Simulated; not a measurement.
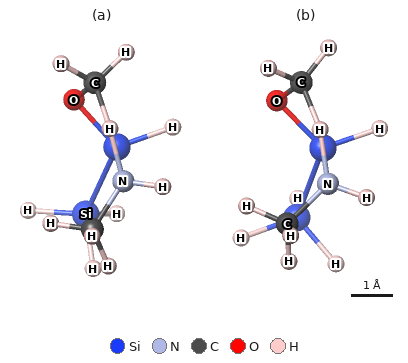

The structure of C₂H₁₁NOSi₂ before (left) and after (right) a constrained relaxation, at one scale.

A ball-and-stick model, seen from a free direction.

The reaction that was planned forms N2–H6, Si1–C5 and breaks Si1–N2, C5–H6 (atoms numbered from 1 in input order).

Computed with RKS PBE0-D4/def2-SVP. Settings: held fixed: the distance between atoms 2 (N) and 6 (H), the distance between atoms 1 (Si) and 5 (C), the distance between atoms 1 (Si) and 2 (N), the distance between atoms 5 (C) and 6 (H), counting from 1; force threshold 0.08 eV/Å; at most 120 steps.

**Summarise the run.**

The optimiser took 15 steps. The atom that moves furthest after the best rigid fit is an H atom (1.08 Å). By element the largest moves are H 1.08 Å, C 0.27 Å, Si 0.20 Å, N 0.07 Å, O 0.04 Å. Some distances before and after: H–Si 2.182 → 2.036 Å, Si–Si 2.284 → 2.348 Å, O–Si 1.582 → 1.634 Å, H–Si 1.467 → 1.502 Å. Among the angles between lasting bonds that change: H–Si–Si 120.3° → 114.4°, H–C–H 115.9° → 121.3°, Si–Si–H 112.9° → 108.5°. Among other motions, torsion angles change about Si–Si by about 40°.

The PBE0-D4/def2-SVP run behind this (17 atoms in its input) took 14 s on one NVIDIA H100 GPU, with 3 threads (processor not recorded). The GPU was shared, so the time is rough. The program was a development build.
